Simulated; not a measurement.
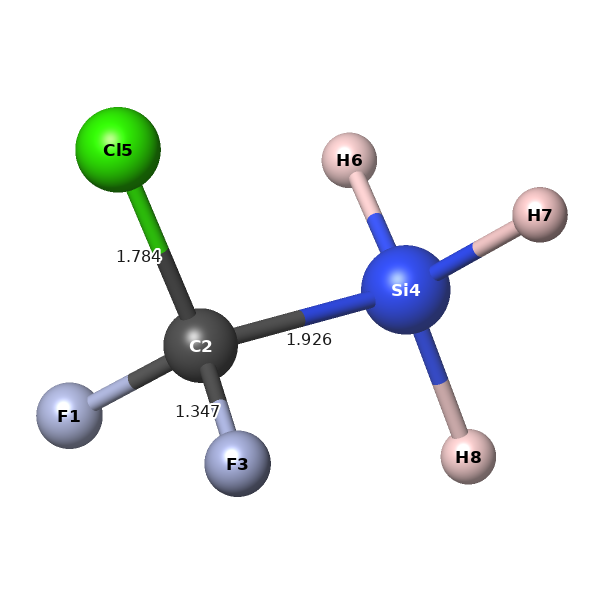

Bond lengths are marked in Å; every bond is drawn as one stick. The computed structure is the end point of a PBE0-D4/def2-TZVP optimisation. No frequency run is at hand to confirm it as a minimum.

> Which of the marked bonds are single, double, triple or aromatic?

C2–F3 single; C2–Si4 single; C2–Cl5 single.

> Write the SMILES.

FC(F)([SiH3])Cl

Time and hardware: the PBE0-D4/def2-TZVP relaxation behind this (8 atoms in its input) took 20 s of wall time on 4 threads of Arm Neoverse V1. The host was shared, and the program was a development build.
